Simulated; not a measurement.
## Moving the knobs of a GW run on PbO (honeycomb monolayer)

A base run on PbO (honeycomb monolayer), then changed inputs.

Calculated with an electronic-structure code; G0W0 on PBE, plane waves, PAW.

In doubt: GW ran without a cut-off Coulomb interaction for the vacuum (step 4), so the values of those runs are not to be relied on.

## (1) Set-up

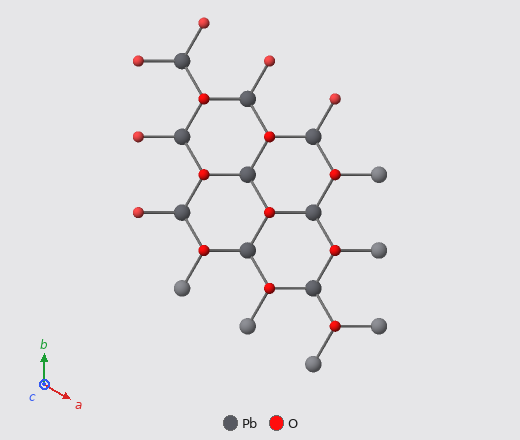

Start, viewed from above; lead dark grey, oxygen red. 3×3×1 cells are drawn. Some periodic images of atoms are drawn too.

The cell holds 2 atoms: 1 Pb and 1 O. Cell: a = 3.617 Å, b = 3.617 Å, c = 25.000 Å, α = 90.0°, β = 90.0°, γ = 120.0°. Vacuum lies along c.

The structure was relaxed with PBE. The runs that relaxed it are not among those shown. Spin-orbit coupling is left out unless a step names it. The default PAW set here is soft_2. Its files were made with PBE. The Coulomb interaction is cut off across the vacuum.

## (2) The base run: 3×3×1 mesh, 175 empty bands, screening to 42 eV

G0W0 replaces the xc potential by the self-energy, built once from these orbitals. Only a window of levels is corrected, while the sums run over the empty bands that the input names.

input.yaml reads:

```yaml
crystal:
  lattice:
    - [3.616875005, 0.0, 0.0]
    - [-1.8084375025, 3.1323056367, 0.0]
    - [0.0, 0.0, 25.0]
  atoms:
    - { symbol: Pb, position: [0.3333333333, 0.6666666667, 0.4816239087] }
    - { symbol: O, position: [0.6666666667, 0.3333333333, 0.5183760913] }
  periodic: [true, true, false]
kpoints:
  mp_grid: { grid: [3, 3, 1] }
hamiltonian:
  xc: pbe
scf:
  occupations: { method: fixed }
gw:
  n_empty_bands: 175
  ecut_chi: 42.0
  qp_bands: [v2, c2]
  qp_kpoints: band_edges
  screening: { model: contour_deformation }
```

Run with:

```console
$ dft run input.yaml --threads 4 --pin off --max-ram 13824MiB --backend cpu --events-out ev --progress --plain --runs-dir out
```

Numbers of over 12 decimals in the logs are rounded to 6 here.

Log:

```text
Engine: dft, aarch64-unknown-linux-gnu
Pseudopotentials: kind: paw
Pseudopotential: Pb, paw, valence charge 14, recommended cutoff 420 eV (normal), Pb.paw
Pseudopotential: O, paw, valence charge 6, recommended cutoff 420 eV (normal), O.paw
Functional definition: PBE
  parameter kappa = 0.804
  parameter beta = 0.066725
  exchange = pbe_x(kappa = kappa, mu = beta*pi^2/3)
  correlation = pbe_c(beta = beta)
Crystal: 2 atoms, lattice volume = 283.229 Å³
Basis set: ecut = 420 eV, 5507 PW (Γ)
Bands: 14, of which v1, the nominal top of the filled ones, is band 10 counted from 1 (9 counted from 0)
Symmetry: 6 space group operations
Space group: P3m1 (ITA 156), of the structure as read, at distance tolerance 6.6e-5 Å
k-points: 3 of 9 (time reversal used)
Non-local potential: Pb, projectors of the file, l = 0: 2, l = 1: 2, l = 2: 2, l = 3: 2
Non-local potential: O, projectors of the file, l = 0: 2, l = 1: 2, l = 2: 1
PAW form: soft (Blöchl's): semilocal exchange-correlation on the pseudo side does not see the compensation charge
PAW one-centre angular grid: Pb, 590 points (default); XC on 64 Gauss nodes
PAW one-centre angular grid: O, 110 points (default); XC on 64 Gauss nodes
Initial density: superposition of atomic densities (neutral atoms: chi_scale 0, normalization atom), corrected by the library's trained network
Initial wavefunctions: pseudopotential atomic-orbital guess
Functional: x = pbe(κ = 0.804, μ = 0.219515), c = pbe(β = 0.066725)
SCF iter   1: F=—  HF=-12472.840231 eV  |F-HF|=—  |Δ(HF+E_count)|=         —  Δρ=3.02e-3  dr2=4.83e-2  ethr=1.77e-3  ⟨swp⟩=5.7  Hψ=254  notcnv=0  defer=6
preconditioner: auto → none  [insulator: Δε(μ)=1.872 eV  Ē_g=15.725 eV  n_scr=12 (ndim 8)  ℏωp=9.9 eV  f_vac=0.801  ε∞_Penn≈1.4]
SCF iter   2: F=—  HF=-12472.864095 eV  |F-HF|=—  |Δ(HF+E_count)|=   2.39e-2  Δρ=5.96e-3  dr2=2.06e-1  ethr=2.42e-4  ⟨swp⟩=3.7  Hψ=114  notcnv=0  defer=6  recentre
SCF iter   3: F=—  HF=-12472.835281 eV  |F-HF|=—  |Δ(HF+E_count)|=   2.88e-2  Δρ=1.21e-3  dr2=4.47e-3  ethr=2.42e-4  ⟨swp⟩=4.3  Hψ=98  notcnv=0  defer=6
SCF iter   4: F=—  HF=-12472.835304 eV  |F-HF|=—  |Δ(HF+E_count)|=   2.33e-5  Δρ=3.37e-4  dr2=3.34e-4  ethr=2.23e-5  ⟨swp⟩=3.0  Hψ=96  notcnv=0  defer=6
SCF iter   5: F=—  HF=-12472.835366 eV  |F-HF|=—  |Δ(HF+E_count)|=   6.17e-5  Δρ=6.09e-5  dr2=1.95e-5  ethr=1.67e-6  ⟨swp⟩=3.3  Hψ=82  notcnv=0  defer=6
SCF iter   6: F=—  HF=-12472.835372 eV  |F-HF|=—  |Δ(HF+E_count)|=   6.08e-6  Δρ=2.36e-5  dr2=2.99e-6  ethr=9.75e-8  ⟨swp⟩=3.3  Hψ=87  notcnv=0  defer=6
SCF iter   7: F=—  HF=-12472.835372 eV  |F-HF|=—  |Δ(HF+E_count)|=   3.65e-7  Δρ=7.32e-6  dr2=2.36e-7  ethr=1.49e-8  ⟨swp⟩=2.7  Hψ=66  notcnv=0  defer=6
SCF iter   8: F=-12472.835372 eV  HF=-12472.835372 eV  |F-HF|=5.95e-9  |Δ(HF+E_count)|=   7.80e-8  Δρ=1.46e-6  dr2=4.23e-9  ethr=5.00e-10  ⟨swp⟩=15.7  Hψ=271  notcnv=0
SCF 1 converged in 8 iterations: F = -12472.835372 eV  dr2 = 4.23e-9
[...]
NSCF: frozen V_eff on 3 k-points
G₀W₀ screening: q 1/3
[... further progress lines ...]
NSCF: frozen V_eff on 1 k-points
SCF converged after 8 iterations
Free energy (F): -12472.835372 eV
Harris-Foulkes:  -12472.835372 eV  (|F-HF|=5.95e-9)
Internal energy: -12472.835372 eV  (E = F + TS)
E sigma→0 (E₀):  -12472.835372 eV
Fermi energy:    -5.750269 eV
--- Per-component energies (eV) ---
  E_band       = -324.401665
  E_kinetic    = 461.857075
  E_local      = -18950.139444  (includes V_loc(G=0)·N_el)
  E_nonlocal   = 398.772730
  E_hartree    = 9180.471871
  E_xc         = -293.519385
  E_vxc        = -225.130981  (∫ρ·V_xc dr)
  E_paw        = -10563.814140  (= ΣΔE_a)
  E_vpaw       = -370.709019  (= ΣTr[D̂ρ^β])
  E_aug_tail   = 0.002393  (compensation charges beyond the density's cutoff)
  E_ewald      = 7293.533528
  E_smearing   = -0.000000  (= −TS)
  E_closure    = 0.000000  (closes the sum)
  Σ components = -12472.835372   (vs F -12472.835372, Δ=0.00e0)
--- Band table (eV) ---
  k-point 0: bands = [... 6 lower, -12.2869, -6.9837, -6.9837, -6.1696, -4.0153, -1.3875 (-1.4461°), -0.4406, 0.8826]
  k-point 1: bands = [... 6 lower, -12.4583, -8.0660, -7.6014, -5.7503, -2.7152, -1.3624 (-1.3624°), 0.3137, 1.2033]
  k-point 2: bands = [... 6 lower, -12.5900, -9.0488, -7.2434, -5.8561, -2.0293, -1.1558, -0.2385, 2.8032]
  ° read free of the cell's end (the report's vacuum.weakly_bound_levels)
--- G₀W₀: contour deformation, 6 samples at zero and on the imaginary axis and 1 off it, 9 q-points, 175 empty bands' worth ---
  eigenvalues of the whole cell's RPA ε∞ on this k-mesh (on a slab, of 1 + 4πα/V) = 1.1139, 2.0374, 2.0374; static W/v taken at q = 0 is 0.648073
  gw.qp_kpoints: band_edges: 3 of 3 stored k-points solved, in 1 pass; an edge of the gap read off the rows below is read off those points alone
  `?` marks the rows in doubt; gw_qp.tsv's column doubts and the gw_qp event give each row's grounds
    ik  band        ε_KS         Σx   Σc(E_QP)       V_xc       Z   E_QP_lin       E_QP  E_QP is
     0     9     -6.9837   -25.1957     4.5030   -20.3506  0.6780    -7.3337    -7.3258  root
     0    10     -6.1696   -22.8884     4.2229   -18.1520  0.6842    -6.6954    -6.6830  root
     0    11     -4.0153    -6.0595    -2.4381    -9.1255  0.7904    -3.3770    -3.3874  root
     0    12     -1.3875    -0.9631    -0.8392    -1.9083  0.9037    -1.2812    -1.2814  root
     1     9     -7.6014   -24.1415     4.5300   -19.2070  0.7266    -8.0331    -8.0059  root
     1    10     -5.7503   -22.6787     3.6996   -18.5356  0.7006    -6.2009    -6.1937  root
     1    11     -2.7152    -7.8574    -2.8422   -11.5477  0.7658    -1.8630    -1.8671  root
     1    12     -1.3624    -7.8713    -2.6828   -11.4577  0.7299    -0.4880    -0.4588  root
     2     9     -7.2434   -23.7821     5.0300   -18.1997  0.5826    -7.6988    -7.7959  root ?
     2    10     -5.8561   -20.3363     2.6291   -17.2671  0.7237    -6.3027    -6.2961  root
     2    11     -2.0293    -9.7800    -2.7370   -13.4122  0.7437    -1.0773    -1.1340  root
     2    12     -1.1558    -8.3234    -2.8735   -12.0959  0.6535    -0.3889    -0.2568  root ?
```

Wall time 12 s (4 threads of Arm Neoverse V1, shared host); peak memory 1.1 GiB.

The column dr2 measures how far the density is from self-consistency, as an energy; F and HF (Harris–Foulkes) agree once it is small.

This step gave:

```yaml
bands_summed: 185
plane_waves_in_the_screening_matrix: 153
q_points_in_the_mesh: 9
g0w0_gap_on_the_mesh: 2.806 eV
k_of_the_valence_top: 0, 0.3333, 0
k_of_the_conduction_bottom: 0, 0, 0
starting_gap_on_the_mesh: 1.735 eV
z_at_the_valence_top: 0.7006
z_at_the_conduction_bottom: 0.7904
least_direct_g0w0_gap_on_the_computed_points: 3.296 eV
```

The gap on the mesh goes from 1.73 eV to 2.81 eV, a correction of +1.07 eV. Between the two edge states, bare exchange in place of the xc potential would open the gap by 7.21 eV, and correlation takes back 6.14 eV.

## (3) Variant: taller cell

The cell differs from the one that the last finished run ended in (c 25.000 → 37.000 Å).

input.yaml reads:

```yaml
crystal:
  lattice:
    - [3.616875005, 0.0, 0.0]
    - [-1.8084375025, 3.1323056367, 0.0]
    - [0.0, 0.0, 37.0]
  atoms:
    - { symbol: Pb, position: [0.3333333333, 0.6666666667, 0.4875837221] }
    - { symbol: O, position: [0.6666666667, 0.3333333333, 0.5124162779] }
  periodic: [true, true, false]
kpoints:
  mp_grid: { grid: [3, 3, 1] }
hamiltonian:
  xc: pbe
scf:
  occupations: { method: fixed }
gw:
  n_empty_bands: 259
  ecut_chi: 42.0
  qp_bands: [v2, c2]
  qp_kpoints: band_edges
  screening: { model: contour_deformation }
```

Log:

```text
[...]
Crystal: 2 atoms, lattice volume = 419.179 Å³
Basis set: ecut = 420 eV, 8079 PW (Γ)
Bands: 14, of which v1, the nominal top of the filled ones, is band 10 counted from 1 (9 counted from 0)
[... 1 set-up line as in the run before ...]
[...]
k-points: 3 of 9 (time reversal used)
[...]
SCF iter   1: F=—  HF=-12472.840674 eV  |F-HF|=—  |Δ(HF+E_count)|=         —  Δρ=2.47e-3  dr2=4.77e-2  ethr=1.77e-3  ⟨swp⟩=5.7  Hψ=249  notcnv=0  defer=6
[...]
SCF iter   7: F=-12472.835263 eV  HF=-12472.835262 eV  |F-HF|=1.88e-8  |Δ(HF+E_count)|=   4.08e-8  Δρ=3.09e-6  dr2=2.54e-8  ethr=5.00e-10  ⟨swp⟩=17.3  Hψ=394  notcnv=0
SCF 1 converged in 7 iterations: F = -12472.835263 eV  dr2 = 2.54e-8
[...]
NSCF: frozen V_eff on 3 k-points
G₀W₀ screening: q 1/3
[... further progress lines ...]
[...]
SCF converged after 7 iterations
Free energy (F): -12472.835263 eV
[...]
Internal energy: -12472.835263 eV  (E = F + TS)
E sigma→0 (E₀):  -12472.835263 eV
Fermi energy:    -5.750396 eV
[...]
--- Band table (eV) ---
  k-point 0: bands = [... 6 lower, -12.2870, -6.9838, -6.9838, -6.1696, -4.0156, -1.4450 (-1.4556°?), -1.0760, -0.4131]
  k-point 1: bands = [... 6 lower, -12.4584, -8.0661, -7.6015, -5.7504, -2.7154, -1.3627 (-1.3626°), 0.2597, 0.6158]
  k-point 2: bands = [... 6 lower, -12.5901, -9.0490, -7.2437, -5.8562, -2.0295, -1.1560, -0.2387, 2.8022]
  ° read free of the cell's end (the report's vacuum.weakly_bound_levels)
  °? not known for the slab's own: over its row's bound_up_to_ev there, or no deeper under its free states than its continued_xc_part_ev in size
[...]
0     9     -6.9838   -25.1957     4.4994   -20.3504  0.6782    -7.3379    -7.3297  root
     0    10     -6.1696   -22.8883     4.2199   -18.1517  0.6844    -6.6989    -6.6864  root
     0    11     -4.0156    -6.0590    -2.4411    -9.1251  0.7904    -3.3803    -3.3906  root
     0    12     -1.4450    -0.6731    -0.6381    -1.3555  0.9239    -1.4007    -1.4007  root
     1     9     -7.6015   -24.1417     4.5266   -19.2071  0.7272    -8.0374    -8.0096  root
     1    10     -5.7504   -22.6788     3.6967   -18.5356  0.7007    -6.2041    -6.1968  root
     1    11     -2.7154    -7.8572    -2.8447   -11.5475  0.7658    -1.8658    -1.8698  root
     1    12     -1.3627    -7.8704    -2.6859   -11.4567  0.7300    -0.4916    -0.4622  root
     2     9     -7.2437   -23.7826     5.0277   -18.2003  0.5831    -7.7021    -7.7984  root ?
     2    10     -5.8562   -20.3364     2.6273   -17.2673  0.7238    -6.3048    -6.2980  root
     2    11     -2.0295    -9.7800    -2.7390   -13.4123  0.7438    -1.0800    -1.1362  root
     2    12     -1.1560    -8.3230    -2.8754   -12.0955  0.6535    -0.3909    -0.2589  root ?
```

Wall time 30 s (4 threads); peak memory 1.9 GiB.

The G0W0 gap on the mesh is 2.806 eV.

Against the base:

```csv
setting,base,variant
empty bands,175,259
cell height (Å),25.0,37.0
```

```csv
quantity,variant,base
starting gap on the mesh,1.735,1.735
G0W0 gap on the mesh,2.806,2.806
least direct G0W0 gap on the computed points,3.296,3.296
Z at the valence top,0.701,0.701
Z at the conduction bottom,0.790,0.790
```

## (4) Variant: repeated sheets, Coulomb interaction not cut

The cell differs from the one that the last finished run ended in (c 37.000 → 24.900 Å).

input.yaml reads:

```yaml
crystal:
  lattice:
    - [3.616875005, 0.0, 0.0]
    - [-1.8084375025, 3.1323056367, 0.0]
    - [0.0, 0.0, 24.9]
  atoms:
    - { symbol: Pb, position: [0.3333333333, 0.6666666667, 0.4815501092] }
    - { symbol: O, position: [0.6666666667, 0.3333333333, 0.5184498908] }
  periodic: [true, true, true]
kpoints:
  mp_grid: { grid: [3, 3, 1] }
hamiltonian:
  xc: pbe
scf:
  occupations: { method: fixed }
gw:
  n_empty_bands: 174
  ecut_chi: 42.0
  qp_bands: [v2, c2]
  qp_kpoints: band_edges
  screening: { model: contour_deformation }
```

Log:

```text
[...]
Crystal: 2 atoms, lattice volume = 282.096 Å³
Basis set: ecut = 420 eV, 5471 PW (Γ)
Bands: 14, of which v1, the nominal top of the filled ones, is band 10 counted from 1 (9 counted from 0)
[... 1 set-up line as in the run before ...]
[...]
k-points: 3 of 9 (time reversal used)
[...]
SCF iter   1: F=—  HF=-12472.860760 eV  |F-HF|=—  |Δ(HF+E_count)|=         —  Δρ=3.79e-3  dr2=9.99e-2  ethr=1.77e-3  ⟨swp⟩=5.3  Hψ=228  notcnv=0  defer=5
[...]
SCF iter   8: F=-12472.846172 eV  HF=-12472.846172 eV  |F-HF|=3.50e-9  |Δ(HF+E_count)|=   8.21e-8  Δρ=1.58e-6  dr2=1.18e-8  ethr=5.00e-10  ⟨swp⟩=10.7  Hψ=281  notcnv=0
SCF 1 converged in 8 iterations: F = -12472.846172 eV  dr2 = 1.18e-8
[...]
G₀W₀ screening: q 1/3
[... further progress lines ...]
[...]
SCF converged after 8 iterations
Free energy (F): -12472.846172 eV
[...]
Internal energy: -12472.846172 eV  (E = F + TS)
E sigma→0 (E₀):  -12472.846172 eV
Fermi energy:    -3.803184 eV
[...]
--- Band table (eV) ---
  k-point 0: bands = [... 6 lower, -10.3301, -5.0398, -5.0398, -4.2383, -2.0126, 0.9662, 1.8713, 2.3545]
  k-point 1: bands = [... 6 lower, -10.5072, -6.1210, -5.6572, -3.8032, -0.7495, 0.6375, 2.6303, 3.5313]
  k-point 2: bands = [... 6 lower, -10.6408, -7.1037, -5.3047, -3.9007, -0.0623, 0.8173, 1.7260, 4.9084]
[...]
0     9     -5.0398   -25.2141     4.5502   -20.3503  0.6773    -5.3590    -5.3534  root
     0    10     -4.2383   -22.8653     4.2617   -18.1072  0.6833    -4.7460    -4.7347  root
     0    11     -2.0126    -6.1757    -2.4977    -9.3165  0.7865    -1.3586    -1.3695  root
     0    12      0.9662    -1.2840    -1.1026    -2.5262  0.8803     1.1057     1.1059  root
     1     9     -5.6572   -24.1646     4.5796   -19.2078  0.7046    -6.0431    -6.0344  root
     1    10     -3.8032   -22.7232     3.7478   -18.5456  0.6994    -4.2396    -4.2329  root
     1    11     -0.7495    -7.8474    -2.8891   -11.5803  0.7661     0.1011     0.0942  root
     1    12      0.6375    -8.1028    -2.7758   -11.8072  0.7266     1.5408     1.5662  root
     2     9     -5.3047   -23.8175     5.0778   -18.2021  0.5977    -5.7615    -5.8424  root ?
     2    10     -3.9007   -20.4014     2.6886   -17.2852  0.7221    -4.3345    -4.3283  root
     2    11     -0.0623    -9.7838    -2.7657   -13.4448  0.7419     0.8815     0.8331  root
     2    12      0.8173    -8.3331    -2.9169   -12.1434  0.6732     1.6086     1.7107  root ?
```

Elapsed: 9.8 s, on 4 threads; peak memory 1 GiB.

Against the base:

```csv
setting,base,variant
empty bands,175,174
cell height (Å),25.0,24.9
Coulomb cut-off,across the vacuum,none
```

```csv
quantity,variant,base
starting gap on the mesh,1.791,1.735
G0W0 gap on the mesh,2.863,2.806
least direct G0W0 gap on the computed points,3.365,3.296
Z at the valence top,0.699,0.701
Z at the conduction bottom,0.787,0.790
```

## (5) What came out

```yaml
base: 2.81 eV, 12 s
taller_cell: 2.81 eV, 30 s
repeated_sheets_coulomb_interaction_not_cut: 2.86 eV, 9.8 s
```

**Reading.** Taller cell: the gap moves by −0.0001 eV and the time by a factor of 2.5. The variant differs from the base in empty bands and cell height together, so the change can't be laid to one of them. Repeated sheets, Coulomb interaction not cut: the gap moves by +0.06 eV; such settings are too crude to quote. The variant differs from the base in empty bands, cell height and Coulomb cut-off together, so the change can't be laid to one of them. All runs here use a coarse mesh and modest cutoffs; they test settings and are not final values. Mesh or cutoff lie under what a gap needs, so these runs test behaviour and cost; their gaps are not to be quoted. The mesh in the plane is coarse for a sheet; gap and any exciton binding can still move on denser ones. The many-body steps are scalar-relativistic: spin-orbit coupling is not in them.

[Paths, hosts, dates, memory and timing lines, banners, echoed tables and standing remarks are left out of the program output.]

[Logs are printed without paths, hosts, clocks, repeated set-up lines and the standing remarks that a program may print on its own settings, such as how far it seeks lower states.]

[Runs of the session that timed out or met a known fault of the program may be left out.]

[Cells called generated may have been cut or substituted from an entry of the Crystallography Open Database or the Materials Project.]

[Hosts, paths, dates, database ids (printed as entryN), source tags and the programs' standing remarks are cut or masked in the printed files.]
